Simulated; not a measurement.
# BiN (model cell, started as CsCl type): phonon inputs changed

Aim: a phonon run on BiN (model cell, started as CsCl type) at the usual settings, then tests of other inputs against it.

Program: an electronic-structure code. Level of theory: DFT PBEsol, scalar-relativistic, plane waves, PAW. Results are calculated unless marked as measured.

The structure was built from a prototype and need not be the compound's stable phase.

## Step 1: The structure

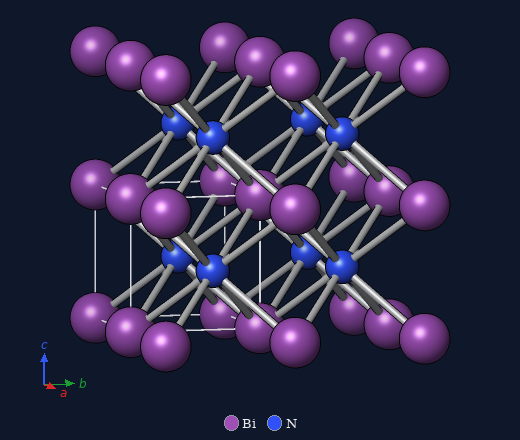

The starting structure, seen slightly off an axis (bismuth purple, nitrogen blue). 2×2×2 cells are drawn. Some periodic images of atoms are drawn too.

## Step 2: Modes at Γ

The cell comes from relaxations at this level that are not shown. The zone centre comes first: it holds the modes that light can see, as far as symmetry allows. No field response is asked, since the mesh shows no gap.

input.yaml reads:

```yaml
crystal:
  lattice:
    - [3.1375731501, 0.0, 0.0]
    - [0.0, 3.1375731501, 0.0]
    - [0.0, 0.0, 3.1375731501]
  atoms:
    - { symbol: Bi, position: [0.0, 0.0, 0.0] }
    - { symbol: "N", position: [0.5, 0.5, 0.5] }
kpoints:
  mp_grid: { grid: [16, 16, 16] }
hamiltonian:
  xc: pbesol
scf:
  occupations: { method: methfessel_paxton, width: 0.2 }
output:
  eigenvalues: true
phonons:
  method: dfpt
```

Launch:

```sh
> dft run input.yaml --threads 4 --pin off --max-ram 7168MiB --backend cpu --events-out ev --progress --plain --runs-dir out
```

Numbers of over 12 decimals in the logs are rounded to 6 here.

Log:

```text
Engine: dft, aarch64-unknown-linux-gnu
Pseudopotentials: kind: paw
Pseudopotential: Bi, paw, valence charge 15, recommended cutoff 420 eV (normal), Bi.paw
Pseudopotential: N, paw, valence charge 5, recommended cutoff 420 eV (normal), N.paw
Functional definition: PBEsol
  exchange = pbesol_x
  correlation = pbesol_c
Crystal: 2 atoms, lattice volume = 30.887 Å³
Basis set: ecut = 420 eV, 619 PW (Γ), exchange–correlation on 48×48×48 points (8 copies of the dense FFT grid, shifted against one another)
Bands: 14, of which v1, the nominal top of the filled ones, is band 10 counted from 1 (9 counted from 0)
Symmetry: 48 space group operations
k-points: 405 of 4096 (irreducible under 8 space group operations, time reversal used)
Non-local potential: Bi, projectors of the file, l = 0: 2, l = 1: 2, l = 2: 2, l = 3: 2
Non-local potential: N, projectors of the file, l = 0: 2, l = 1: 2, l = 2: 1
PAW form: soft (Blöchl's): semilocal exchange-correlation on the pseudo side does not see the compensation charge
PAW frozen core: Bi, regenerated for the run's functional, and the local potential with it (the file was generated under x = pbe(κ = 0.804, μ = 0.219515), c = pbe(β = 0.066725))
PAW frozen core: N, regenerated for the run's functional, and the local potential with it (the file was generated under x = pbe(κ = 0.804, μ = 0.219515), c = pbe(β = 0.066725))
PAW one-centre angular grid: Bi, 590 points (default); XC on 64 Gauss nodes
PAW one-centre angular grid: N, 110 points (default); XC on 64 Gauss nodes
Initial density: superposition of atomic densities (neutral atoms: chi_scale 0, normalization atom), corrected by the library's trained network
Initial wavefunctions: pseudopotential atomic-orbital guess
Functional: x = pbesol(κ = 0.804, μ = 0.123457), c = pbesol(β = 0.046)
SCF iter   1: F=—  HF=-12618.040842 eV  |F-HF|=—  |Δ(HF+E_count)|=         —  Δρ=1.73e-2  dr2=1.23e-1  ethr=1.77e-3  ⟨swp⟩=5.0  Hψ=27796  notcnv=0
preconditioner: auto → none  [metal: Δε(μ)=0.019 eV  Ē_g=19.990 eV  σ=0.200 eV  W_gap=0.08  n_scr=6 (ndim 8)  ℏωp=29.9 eV  f_vac=0.000  D(μ)=0.96/eV (n_scr^D=6)  sad-step TF]
SCF iter   2: F=—  HF=-12618.028037 eV  |F-HF|=—  |Δ(HF+E_count)|=   1.28e-2  S|Δr|=    0.00e0  Δρ=1.25e-2  dr2=6.86e-2  ethr=6.13e-4  ⟨swp⟩=1.0  Hψ=8910  notcnv=0
SCF iter   3: F=—  HF=-12618.014425 eV  |F-HF|=—  |Δ(HF+E_count)|=   1.36e-2  S|Δr|=    0.00e0  Δρ=1.18e-3  dr2=4.28e-4  ethr=3.43e-4  ⟨swp⟩=1.5  Hψ=5922  notcnv=0
SCF iter   4: F=—  HF=-12618.014519 eV  |F-HF|=—  |Δ(HF+E_count)|=   9.38e-5  S|Δr|=    0.00e0  Δρ=2.05e-4  dr2=3.31e-6  ethr=2.14e-6  ⟨swp⟩=2.0  Hψ=6774  notcnv=0
SCF iter   5: F=—  HF=-12618.014536 eV  |F-HF|=—  |Δ(HF+E_count)|=   1.79e-5  S|Δr|=    0.00e0  Δρ=4.62e-5  dr2=7.21e-7  ethr=1.65e-8  ⟨swp⟩=2.0  Hψ=9762  notcnv=0
SCF iter   6: F=—  HF=-12618.014532 eV  |F-HF|=—  |Δ(HF+E_count)|=   4.93e-6  S|Δr|=    0.00e0  Δρ=1.17e-5  dr2=4.01e-8  ethr=3.61e-9  ⟨swp⟩=2.6  Hψ=9492  notcnv=0
SCF iter   7: F=—  HF=-12618.014531 eV  |F-HF|=—  |Δ(HF+E_count)|=   5.72e-9  S|Δr|=    0.00e0  Δρ=2.59e-6  dr2=2.64e-9  ethr=2.01e-10  ⟨swp⟩=2.0  Hψ=6774  notcnv=0
SCF iter   8: F=—  HF=-12618.014531 eV  |F-HF|=—  |Δ(HF+E_count)|=  4.66e-10  S|Δr|=    0.00e0  Δρ=2.33e-7  dr2=1.94e-11  ethr=1.32e-11  ⟨swp⟩=1.9  Hψ=6550  notcnv=0
SCF iter   9: F=-12618.014531 eV  HF=-12618.014531 eV  |F-HF|=0.00e0  |Δ(HF+E_count)|=    0.00e0  S|Δr|=    0.00e0  Δρ=6.45e-8  dr2=1.44e-12  ethr=1.00e-12  ⟨swp⟩=6.0  Hψ=24926  notcnv=0
the search or the solves at the SCF's close seem to have found levels that the self-consistency loop had missed (the run counts 2). By its estimate they hold under 1e-12 electrons; where the run keeps them, the occupations were computed again with them
SCF 1 converged in 9 iterations: F = -12618.014531 eV  dr2 = 1.44e-12
  greatest PAW one-centre occupation: 0.990 electrons in one spin orbital (limit 2), on the Bi atom at site 0 (counted from 0), in its partial waves of l = 2
DFPT response loops at Γ: preconditioner auto → Kerker (q_TF=auto, 2.538 Å⁻¹) (partly filled bands, converged f_vac=0.000); β = 1.00, the filter's whole step (`scf.mixing.beta` (0.50) is not read by the response loops under this deck's `scf.mixing.preconditioner`; to damp them name `kerker` or `kerker_dos`, under which they read `scf.mixing.beta`, and type it under 1.00, their step now; both keys bind the ground state too); Broyden in place of MSR1
SCF converged after 9 iterations
Stability not checked: this state was not tested for a lower state beside it, because cold or Methfessel-Paxton smearing, or corrected tetrahedra, fill the levels in a way that the test cannot read (fill_not_monotonic; see scf.lower_state_search)
Free energy (F): -12618.014531 eV
Harris-Foulkes:  -12618.014531 eV  (|F-HF|=0.00e0)
Internal energy: -12618.012258 eV  (E = F + TS)
E sigma→0 (E₀):  -12618.013963 eV
Entropy (-TS):   -0.002273 eV (-1.137 meV/atom)
Fermi energy:    14.075434 eV
--- Per-component energies (eV) ---
  E_band       = -11.135712
  E_kinetic    = 427.275591
  E_local      = -1299.966552  (includes V_loc(G=0)·N_el)
  E_nonlocal   = 611.031924
  E_hartree    = 388.041801
  E_xc         = -210.196373
  E_vxc        = -220.509027  (∫ρ·V_xc dr)
  E_paw        = -10630.590154  (= ΣΔE_a)
  E_vpaw       = -305.050799  (= ΣTr[D̂ρ^β])
  E_aug_tail   = -0.000452  (compensation charges beyond the density's cutoff)
  E_ewald      = -1903.725895
  E_core_change = 0.117851  (= ΣΔE_core)
  E_smearing   = -0.002273  (= −TS)
  E_closure    = 0.000000  (closes the sum)
  Σ components = -12618.014531   (vs F -12618.014531, Δ=0.00e0)
--- Band table (eV; the first three rows and the last of 405) ---
  k-point 0: bands = [... 6 lower, 5.8742, 12.1076, 12.1076, 12.1076, 21.4127, 21.4127, 21.4127, 21.4204]
  k-point 1: bands = [... 6 lower, 5.7756, 12.0812, 12.1537, 12.1537, 20.4386, 21.3493, 21.3493, 21.4557]
  k-point 2: bands = [... 6 lower, 5.4827, 12.0266, 12.2887, 12.2887, 19.4158, 21.1599, 21.1599, 21.5619]
  k-point 404: bands = [... 6 lower, 6.9238, 11.4893, 11.4893, 11.4893, 12.1666, 12.1666, 12.1666, 27.6492]
--- Phonons (Γ-DFPT): 2 representative perturbations + reference, on 405 of 4096 k-points (Σ response iterations 6) ---
  k mesh reduced under 8 symmetry operations, with k and −k counted as one. Each operation leaves every solved perturbation unchanged. A smaller set is not used because it would not reduce the number of displacements times k-points to solve
  ASR residual: 5.823e-5 → 0.000e0 eV/Å²; symmetrization residual: 1.684e-6 eV/Å²
  ASR residual per site (eV/Å²): 4.47e-6 5.82e-5
  Γ frequencies (cm⁻¹): -249.68 -249.68 -249.68 0.00 0.00 0.00
  non-analytic LO–TO correction: not included (Born effective charges unavailable; polar crystals: no LO–TO splitting at Γ)
```

Run time: 12 s. Hardware: 4 threads of Arm Neoverse V2, shared host; peak memory 0.82 GiB; 44 s of CPU time.

Reading the cycles: dr2 is the Hartree energy of the density residual (eV), the measure of convergence; HF is the Harris–Foulkes estimate of the energy, which meets the free energy F at convergence.

This step gave:

```yaml
volume_per_atom: 15.44 Å³
gap_on_the_k_mesh: 0 eV
sum_rule_residual_before_enforcement: 5.82e-5 eV/Å²
point_group: m-3m
highest_optical_mode_at_the_zone_centre_no_lo_to_term: -249.7 cm⁻¹
lowest_optical_zone_centre_mode: -249.7 cm⁻¹
```

Patterns of degenerate modes are one choice out of their space. The modes at Γ (shares of kinetic energy by element, %) (negative means imaginary):

| mode | frequency (cm⁻¹) | symmetry | Bi % | N % |
| --- | --- | --- | --- | --- |
| 1 | -249.7 | T1u | 6 | 94 |
| 2 | -249.7 | T1u | 6 | 94 |
| 3 | -249.7 | T1u | 6 | 94 |
| 4 | 0.0 | acoustic | 94 | 6 |
| 5 | 0.0 | acoustic | 94 | 6 |
| 6 | 0.0 | acoustic | 94 | 6 |

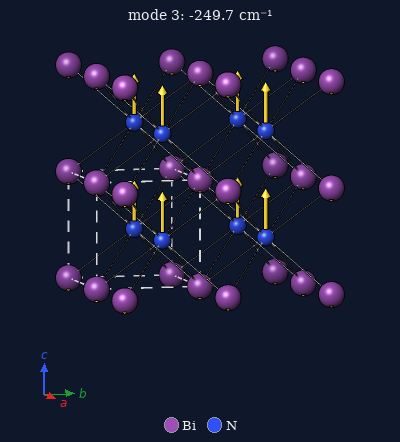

Displacement patterns of mode 3 at Γ; arrows are exaggerated. 2×2×2 cells are drawn. Some periodic images of atoms are drawn too.

Before it was imposed, the acoustic sum rule was missed by 5.8e-5 eV/Å². Small misses are needed for a sound result but don't prove that mesh and cutoff are converged. The lowest optical mode is imaginary, 249.7i cm⁻¹, so the energy falls along it.

## Step 3: Response at finite wavevector

Stability and thermal properties need the whole zone. Linear response on a 4×4×4 q mesh gives force constants as far as a supercell of that size would.

Edit input.yaml of step 2 so:

```diff
@@ -18 +18,8 @@
   method: dfpt
+  qmesh: [4, 4, 4]
+  temperatures: { t_max: 1000, t_step: 50 }
+  qpath:
+    path:
+      - [[0.0, 0.0, 0.0], [0.0, 0.5, 0.0], [0.5, 0.5, 0.0], [0.0, 0.0, 0.0], [0.5, 0.5, 0.5], [0.0, 0.5, 0.0]]
+      - [[0.5, 0.5, 0.5], [0.5, 0.5, 0.0]]
+    npoints: 10
```

Log:

```text
[...]
Crystal: 2 atoms, lattice volume = 30.887 Å³
Basis set: ecut = 420 eV, 619 PW (Γ), exchange–correlation on 48×48×48 points (8 copies of the dense FFT grid, shifted against one another)
Bands: 14, of which v1, the nominal top of the filled ones, is band 10 counted from 1 (9 counted from 0)
Symmetry: 48 space group operations
k-points: 165 of 4096
[...]
SCF iter   1: F=—  HF=-12618.040732 eV  |F-HF|=—  |Δ(HF+E_count)|=         —  Δρ=1.74e-2  dr2=1.23e-1  ethr=1.77e-3  ⟨swp⟩=5.0  Hψ=11301  notcnv=0
[...]
SCF iter   9: F=-12618.014531 eV  HF=-12618.014531 eV  |F-HF|=1.82e-12  |Δ(HF+E_count)|=  9.09e-12  S|Δr|=    0.00e0  Δρ=6.35e-8  dr2=1.40e-12  ethr=1.00e-12  ⟨swp⟩=5.8  Hψ=10098  notcnv=0
[...]
SCF 1 converged in 9 iterations: F = -12618.014531 eV  dr2 = 1.40e-12
[...]
iter 1 solved again at ethr=1.80e-7 eV; its pass at ethr=3.10e-3 eV (dr2=3.59e-5 eV) is discarded
SCF iter   1: F=—  HF=-12618.014522 eV  |F-HF|=—  |Δ(HF+E_count)|=         —  Δρ=9.28e-7  dr2=1.12e-10  ethr=1.80e-7  ⟨swp⟩=3.2  Hψ=18818  notcnv=0
eigensolver tolerance schedule: the retry pair's looser diagonalisation over-reported the residual by 320188.76 of it (diagonalisation noise at an unbounded share of the residual, at the tolerance the schedule requests for it); recorded, not acted on — ethr = c·dr2/N_el stays at c = 1.0e-1
[...]
SCF iter   2: F=—  HF=-12618.014531 eV  |F-HF|=—  |Δ(HF+E_count)|=   9.20e-6  S|Δr|=    0.00e0  Δρ=6.34e-7  dr2=6.42e-11  ethr=1.00e-12  ⟨swp⟩=4.1  Hψ=6531  notcnv=0
[...]
SCF iter   4: F=-12618.014531 eV  HF=-12618.014531 eV  |F-HF|=7.28e-12  |Δ(HF+E_count)|=  3.64e-12  S|Δr|=    0.00e0  Δρ=2.58e-7  dr2=9.83e-12  ethr=1.00e-12  ⟨swp⟩=3.7  Hψ=6909  notcnv=0
SCF 2 converged in 4 iterations: F = -12618.014531 eV  dr2 = 9.83e-12
phonons: the bands overlap, so this run is a metal and interpolates without the dipole-dipole term. If the crystal is really an insulator or semiconductor, its LO-TO splitting is missing
NSCF: frozen V_eff on 165 k-points
[...]
DFPT response loops at q = (0, 0, 0) (fractional): preconditioner auto → Kerker (q_TF=auto, 2.538 Å⁻¹) (partly filled bands, converged f_vac=0.000); β = 1.00, the filter's whole step (`scf.mixing.beta` (0.50) is not read by the response loops under this deck's `scf.mixing.preconditioner`; to damp them name `kerker` or `kerker_dos`, under which they read `scf.mixing.beta`, and type it under 1.00, their step now; both keys bind the ground state too); Broyden in place of MSR1
[...]
SCF converged after 9 iterations
[...]
Free energy (F): -12618.014531 eV
[...]
Internal energy: -12618.012258 eV  (E = F + TS)
E sigma→0 (E₀):  -12618.013963 eV
Entropy (-TS):   -0.002273 eV (-1.137 meV/atom)
Fermi energy:    14.075434 eV
[...]
--- Band table (eV; the first three rows and the last of 165) ---
  k-point 0: bands = [... 6 lower, 5.8742, 12.1076, 12.1076, 12.1076, 21.4127, 21.4127, 21.4127, 21.4204]
  k-point 1: bands = [... 6 lower, 5.7756, 12.0812, 12.1537, 12.1537, 20.4386, 21.3493, 21.3493, 21.4557]
  k-point 2: bands = [... 6 lower, 5.4827, 12.0266, 12.2887, 12.2887, 19.4158, 21.1599, 21.1599, 21.5619]
  k-point 164: bands = [... 6 lower, 6.9238, 11.4893, 11.4893, 11.4893, 12.1666, 12.1666, 12.1666, 27.6492]
--- Phonons (Γ-DFPT): 2 representative perturbations + reference (Σ response iterations 6) ---
  ASR residual: 5.796e-5 → 0.000e0 eV/Å²; symmetrization residual: 1.370e-6 eV/Å²
  ASR residual per site (eV/Å²): 3.94e-6 5.80e-5
  Γ frequencies (cm⁻¹): -249.68 -249.68 -249.68 0.00 0.00 0.00
--- Phonons (arbitrary-q DFPT): 10 irreducible q on the 4×4×4 mesh ---
  q = [0.0000, 0.0000, 0.0000] (star 1, of the zone-centre solve; hermiticity 9.10e-7, symmetrization 3.93e-13): -249.68 -249.68 -249.68 -0.00 0.00 0.00
  q = [0.0000, 0.0000, 0.2500] (star 6, 4 solved perturbations in 4032 linear systems a pass and spin channel, the states on 1296 of 4096 k-point pairs; hermiticity 2.14e-7, symmetrization 3.35e-13): -207.21 -207.21 -30.76 -30.76 106.19 169.36
[...]
q = [0.0000, 0.2500, -0.5000] (star 12, 6 solved perturbations on 1296 of 4096 k-point pairs; hermiticity 2.78e-7, symmetrization 8.39e-15): -169.57 -76.51 48.66 51.92 169.83 231.87
[...]
sum rule: each row above includes the acoustic sum rule's correction from the zone centre's row sums; it moved no ω² by more than (1.06 cm⁻¹)²
  mesh force constants: q→R imaginary residual 4.06e-18; ASR residual 5.796e-5 → 0.000e0 eV/Å²; symmetrization residual 2.665e-15 eV/Å²
  interpolated dispersion: 62 rows × 6 modes
  density of states and harmonic sums: on the 20×20×20 q-mesh, interpolated from the force constants of a 4×4×4 supercell (no non-analytic term)
  largest difference from the sums on the solved wave vectors: F 4.56e-2 eV, S 6.82e-5 and C_V 2.26e-5 eV/K
  zero-point energy: 0.030491 eV/cell   skipped modes (ω ≤ 0): 736, of them read as no rigid motion or as one in doubt: 733 (2.575e0 modes/cell left out, lowest -258.00 cm⁻¹)   left out of the sums: 4.29e-1 of the cell's modes: C_V's classical limit lies that fraction below 3 k_B per atom; for a crystal, a wire or a layer, F and S can be off by more, and a phonons.interpolated_qmesh denser along its periods is the remedy for the sampling
```

Run time: 6.1 min. Hardware: 4 threads; peak memory 2.8 GiB; 24 min of CPU time.

Numbers from this step:

* sum-rule residual before enforcement: 5.80e-5 eV/Å²
* lowest frequency on the path: -255.5 cm⁻¹
* highest frequency on the path or at a solved wavevector: 320.7 cm⁻¹
* lowest mode on the q mesh (acoustic modes at Γ apart): -255.5 cm⁻¹

Frequencies (cm⁻¹) solved at each irreducible wavevector; negative means imaginary. Frequencies by wavevector, by row:

| q in reciprocal lattice units | star | mode 1 | mode 2 | mode 3 | mode 4 | mode 5 | mode 6 |
| --- | --- | --- | --- | --- | --- | --- | --- |
| 0 0 0 | 1 | -249.7 | -249.7 | -249.7 | 0 | 0 | 0 |
| 0 0 0.25 | 6 | -207.2 | -207.2 | -30.8 | -30.8 | 106.2 | 169.4 |
| 0 0 -0.5 | 3 | -62.1 | -62.1 | 79.9 | 79.9 | 166.3 | 320.7 |
| 0 0.25 0.25 | 12 | -204.6 | -201.4 | -55.9 | 101.2 | 108.4 | 238.2 |
| 0 0.25 -0.5 | 12 | -169.6 | -76.5 | 48.7 | 51.9 | 169.8 | 231.9 |
| 0 -0.5 -0.5 | 3 | -255.5 | -255.5 | -228.5 | -89.9 | 142 | 142 |
| 0.25 0.25 0.25 | 8 | -85.1 | -85.1 | 45.2 | 119.3 | 119.3 | 183.1 |
| 0.25 0.25 -0.5 | 12 | -254.6 | -86.2 | 67.3 | 143.1 | 164.7 | 235.7 |
| 0.25 -0.5 -0.5 | 6 | 55.2 | 71.9 | 71.9 | 170.9 | 170.9 | 202.8 |
| -0.5 -0.5 -0.5 | 1 | 116.8 | 116.8 | 116.8 | 303.8 | 303.8 | 303.8 |

Symmetry leaves 10 wavevectors to solve. The lowest mode among them, the acoustic zeros apart, lies at q = (0, -0.5, -0.5) and is imaginary, 255.5i cm⁻¹, so the energy falls along it.

## Step 4: Test: a larger cell

The change under test: a larger cell. A larger cell should soften most modes. Against the base run the input also has a 2×2×2 q mesh and a cap on SCF iterations.

Edit input.yaml of step 3 so:

```diff
@@ -2,5 +2,5 @@
   lattice:
-    - [3.1375731501, 0.0, 0.0]
-    - [0.0, 3.1375731501, 0.0]
-    - [0.0, 0.0, 3.1375731501]
+    - [3.3258275391, 0.0, 0.0]
+    - [0.0, 3.3258275391, 0.0]
+    - [0.0, 0.0, 3.3258275391]
   atoms:
@@ -14,2 +14,3 @@
   occupations: { method: methfessel_paxton, width: 0.2 }
+  max_iter: 50
 output:
@@ -18,3 +19,3 @@
   method: dfpt
-  qmesh: [4, 4, 4]
+  qmesh: [2, 2, 2]
   temperatures: { t_max: 1000, t_step: 50 }
```

Log:

```text
[...]
Crystal: 2 atoms, lattice volume = 36.787 Å³
Basis set: ecut = 420 eV, 739 PW (Γ), exchange–correlation on 48×48×48 points (8 copies of the dense FFT grid, shifted against one another)
Bands: 14, of which v1, the nominal top of the filled ones, is band 10 counted from 1 (9 counted from 0)
Symmetry: 48 space group operations
k-points: 165 of 4096
[...]
SCF iter   1: F=—  HF=-12617.711722 eV  |F-HF|=—  |Δ(HF+E_count)|=         —  Δρ=1.56e-2  dr2=1.28e-1  ethr=1.77e-3  ⟨swp⟩=5.1  Hψ=11364  notcnv=0
[...]
SCF iter   8: F=-12617.689698 eV  HF=-12617.689698 eV  |F-HF|=5.46e-12  |Δ(HF+E_count)|=  2.36e-11  S|Δr|=    0.00e0  Δρ=3.93e-8  dr2=2.36e-13  ethr=1.00e-12  ⟨swp⟩=6.4  Hψ=10922  notcnv=0
SCF 1 converged in 8 iterations: F = -12617.689698 eV  dr2 = 2.36e-13
[...]
SCF iter   3: F=-12617.689698 eV  HF=-12617.689698 eV  |F-HF|=7.28e-12  |Δ(HF+E_count)|=  1.82e-12  S|Δr|=    0.00e0  Δρ=1.89e-7  dr2=7.39e-12  ethr=1.00e-12  ⟨swp⟩=3.2  Hψ=8140  notcnv=0
SCF 2 converged in 3 iterations: F = -12617.689698 eV  dr2 = 7.39e-12
[...]
WARN: eigensolver did not converge in 3 slots of this pass, the one above among them; of largest residual over every band (k=145): 1 band(s) unlocked (lowest unlocked band 13, counted from 0; max residual 1.96e-5 eV among the unlocked bands, 1.96e-5 eV over every band); of lowest unlocked band (k=145): band 13
[...]
SCF converged after 8 iterations
[...]
Free energy (F): -12617.689698 eV
[...]
Internal energy: -12617.687990 eV  (E = F + TS)
E sigma→0 (E₀):  -12617.689271 eV
Entropy (-TS):   -0.001708 eV (-0.854 meV/atom)
Fermi energy:    10.933491 eV
[...]
--- Band table (eV; the first three rows and the last of 165) ---
  k-point 0: bands = [... 6 lower, 2.1819, 9.5074, 9.5074, 9.5074, 16.8600, 16.8600, 16.8600, 18.0227]
  k-point 1: bands = [... 6 lower, 2.1236, 9.4619, 9.5449, 9.5449, 16.2720, 16.8144, 16.8144, 18.0611]
  k-point 2: bands = [... 6 lower, 1.9480, 9.3494, 9.6545, 9.6545, 15.3251, 16.6787, 16.6787, 18.1767]
  k-point 164: bands = [... 6 lower, 3.0011, 9.0081, 9.0081, 9.0081, 9.4490, 9.4490, 9.4490, 22.9869]
[...]
ASR residual: 2.683e-5 → 0.000e0 eV/Å²; symmetrization residual: 8.936e-7 eV/Å²
  ASR residual per site (eV/Å²): 8.74e-6 2.68e-5
  Γ frequencies (cm⁻¹): -285.69 -285.69 -285.69 0.00 0.00 0.00
--- Phonons (arbitrary-q DFPT): 4 irreducible q on the 2×2×2 mesh ---
[...]
interpolated dispersion: 62 rows × 6 modes
[...]
```

Wall time 62 s (4 threads); peak memory 1.3 GiB.

The run finished. A setting was moved off its sound value on purpose, so it serves as a test and not as the result.

The fault put into the input: a cell 6 % too long on each side.

(Part 1 of 2 ends here.)

[Logs are printed without paths, hosts, clocks, repeated set-up lines and the standing remarks that a program may print on its own settings, such as how far it seeks lower states.]

[Hosts, paths, dates, database ids (printed as entryN), source tags and the programs' standing remarks are cut or masked in the printed files.]
